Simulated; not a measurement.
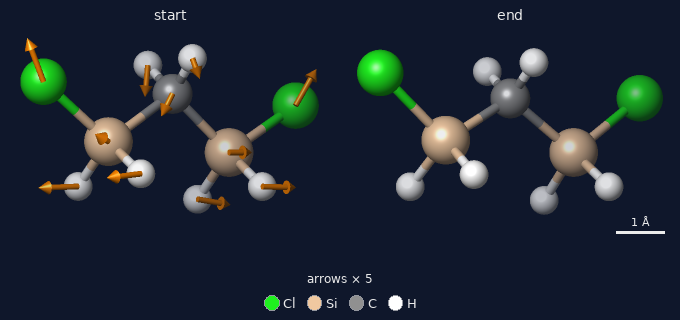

The structure of CH6Cl2Si2 (coarse preliminary run) before (left) and after (right) a relaxation, at one scale. The orange arrows give the displacements, magnified 5 times.

The picture is a ball-and-stick view, seen at a tilt.

The start comes from a force field.

These are results of RKS PBE-D4/def2-SVP, not measurements.

The input:
```yaml
crystal:
  periodic: [false, false, false]
  atoms:
    - {symbol: Cl, position_ang: [-2.920900, -1.382300, 0.362100]}
    - {symbol: Si, position_ang: [-1.267100, -0.616700, -0.525900]}
    - {symbol: C, position_ang: [-0.162500, -0.009300, 0.776800]}
    - {symbol: Si, position_ang: [1.419800, 0.615900, -0.120100]}
    - {symbol: Cl, position_ang: [2.710600, 1.308400, 1.221600]}
    - {symbol: H, position_ang: [-1.684000, 0.490800, -1.443500]}
    - {symbol: H, position_ang: [-0.647000, -1.732200, -1.295900]}
    - {symbol: H, position_ang: [-0.555800, 0.803200, 1.373100]}
    - {symbol: H, position_ang: [0.141700, -0.798400, 1.525100]}
    - {symbol: H, position_ang: [1.016500, 1.737000, -0.996300]}
    - {symbol: H, position_ang: [2.014200, -0.473400, -0.856300]}
basis:
  gaussian: {orbitals: def2-SVP}
hamiltonian: {xc: pbe, dispersion: d4}
relax: {f_tol: 0.03, max_steps: 200}
```

Launched with:
```bash
dft run in.yaml --threads 2 --pin off --events-out ev --progress --plain --max-ram 32768MiB --backend cpu
```

Summarise the run.

Cl5 moves most after the best rigid fit: 0.20 Å. Largest moves by element: Cl 0.20 Å, H 0.19 Å, Si 0.12 Å, C 0.11 Å. Near-neighbour distances that change, for instance: Si4–Cl5 1.986 → 2.086 Å, Si2–C3 1.813 → 1.883 Å, Cl1–Si2 2.027 → 2.086 Å, Si4–H11 1.443 → 1.501 Å. Among the angles between lasting bonds that change: Si2–C3–Si4 106.0° → 115.2°, Si2–C3–H8 115.2° → 108.6°, Si2–C3–H9 114.0° → 108.5°. After 4 accepted moves (5 points after the start) the energy has fallen by 32.8 kJ/mol. The largest force component goes from 2.1 to 0.0071 eV/Å. The line search rejected the trial step at point 2 of the run, counted from 0.

Time and hardware: the run behind this (11 atoms in its input) took 23 s of wall time on 2 threads (processor not recorded). The program was a development build.
